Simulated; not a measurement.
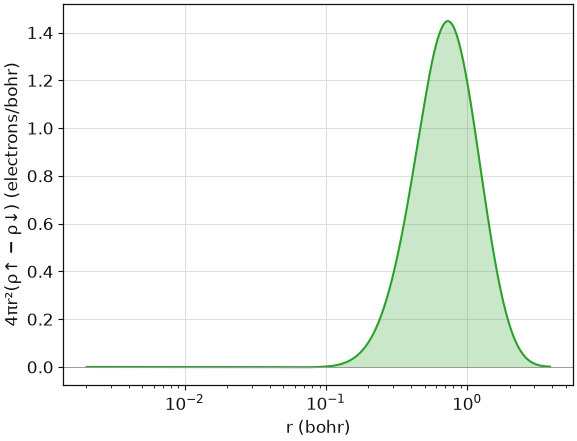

The radial spin density. The curve integrates to 1.5 unpaired electrons, held by 3d (+1.5). Its largest value, 1.45 electrons/bohr, lies near r = 0.73 bohr. Regions of the opposite sign are negligible.

Mn³⁺: atomic calculation

The manganese ion Mn³⁺ in the configuration [Ar] 3d4 (3d: 2.75 up, 1.25 down). Computed at this level: scalar-relativistic Kohn-Sham, r2SCAN, spin-polarised, spherical densities, finite nucleus (the in-house radial solver).

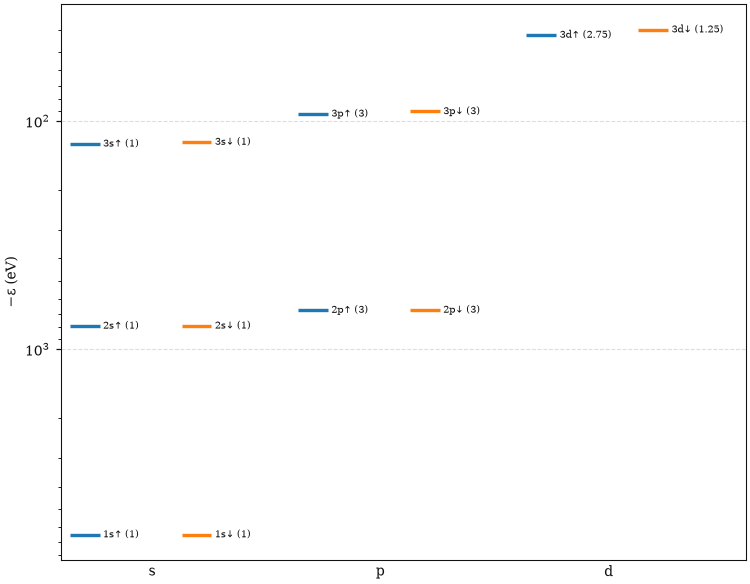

All occupied levels, on a logarithmic scale of binding energy, are drawn (occupations in brackets, up spins at the left of each column and down spins at the right). The highest occupied level is 3d down at −39.8 eV. The highest 6 occupied levels, from the top down, are 3d down (−39.8 eV), 3d up (−42.0 eV), 3p down (−90.7 eV), 3p up (−93.0 eV), 3s down (−123.6 eV), 3s up (−125.8 eV). The largest exchange splitting (down less up) among the shells drawn in both spins is that of 3s, 2.25 eV.

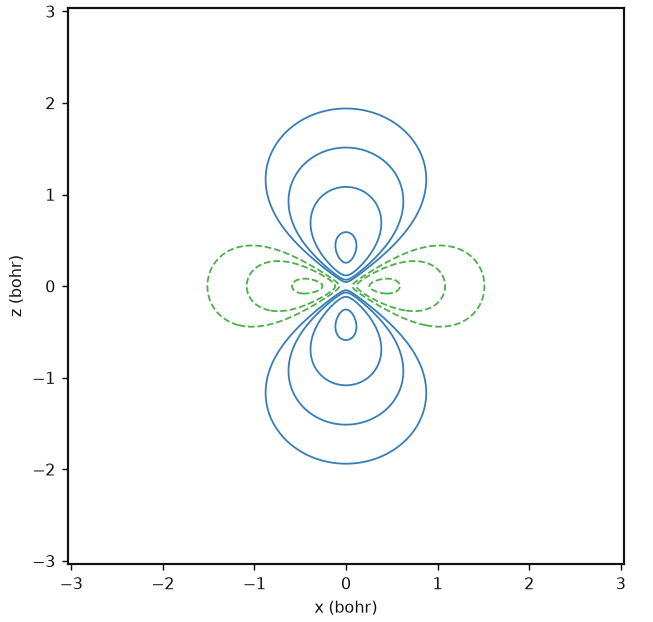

The 3d(z²) orbital of up spin. In the xz plane through the nucleus, contours of ψ are drawn, solid for positive and dashed for negative values, each about twice the one before. The radial function comes from the spherical calculation and is multiplied by a real spherical harmonic; the overall sign is chosen so that the largest lobe of P(r) is positive; at the scalar-relativistic level it is the large component. It has two nodal cones about z and no radial node. The maximum of P² lies at 0.742 bohr, ⟨r⟩ = 1.03 bohr, 90 % of the charge lies within 1.72 bohr, and the eigenvalue is −42.0 eV, with 2.75 electrons in the shell for this spin.

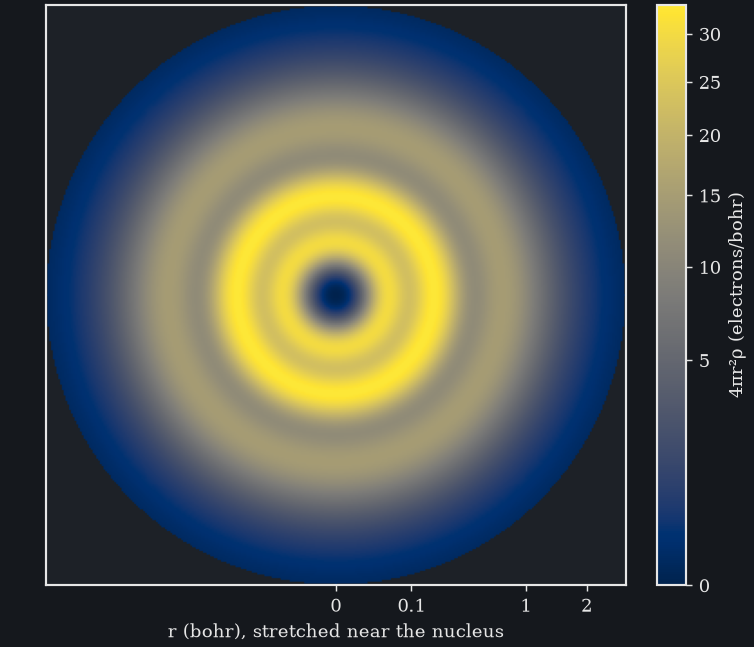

The radial density 4πr²ρ as a disc about the nucleus, with the radius drawn as r to the power 0.4. There are 3 maxima, at r = 0.0421, 0.194 and 0.727 bohr, parted by minima at 0.0930 and 0.468 bohr, inside which lie 2.1 and 10.6 electrons.

These pictures come from the run below.

Input file:
```
Z 25
configuration [Ar] 3d2.75 3d1.25
relativity scalar-relativistic
functional r2scan,r2scan
spin polarised
nucleus finite rms 3.7057 fm
c 137.035999084
```

Energies in input and log are in hartree, lengths in bohr (the nuclear radius in fm).

Log:
```
1s      1   1.0000        -238.49378070
2s      1   1.0000         -29.03937047
2p      1   3.0000         -24.75255227
3s      1   1.0000          -4.62347443
3p      1   3.0000          -3.41648553
3d      1   2.7500          -1.54209125
1s      2   1.0000        -238.49423021
2s      2   1.0000         -29.00379865
2p      2   3.0000         -24.72542487
3s      2   1.0000          -4.54073613
3p      2   3.0000          -3.33412173
3d      2   1.2500          -1.46128346
Etot -1156.4381673573266
Ekin 1169.3153772969786
Encl -2731.3054175975903
Eh 456.75164176728117
Exc -51.19976882399605
err 7.000860805602975e-07
it 13
```

Slater integrals of the outer shells (hartree):

```
 integral   value
F0(3d,3d)  0.8886
F2(3d,3d)  0.4181
F4(3d,3d)  0.2615
F0(3d,3p)  0.9454
F2(3d,3p)  0.4527
G1(3d,3p)  0.5613
G3(3d,3p)  0.3418
F0(3d,3s)  0.9671
```

Results in brief:

- outcome: converged
- total energy: −1156.4382 hartree
- kinetic energy: 1169.3154 hartree
- electron–nucleus energy: −2731.3054 hartree
- Hartree energy: 456.751642 hartree
- exchange–correlation energy: −51.199769 hartree
- radius at density 0.001 e/bohr³: 2.75 bohr
- SCF iterations: 13
- hardware: 1 CPU thread, shared host

The run behind this took 0.13 s on one thread (processor not recorded).
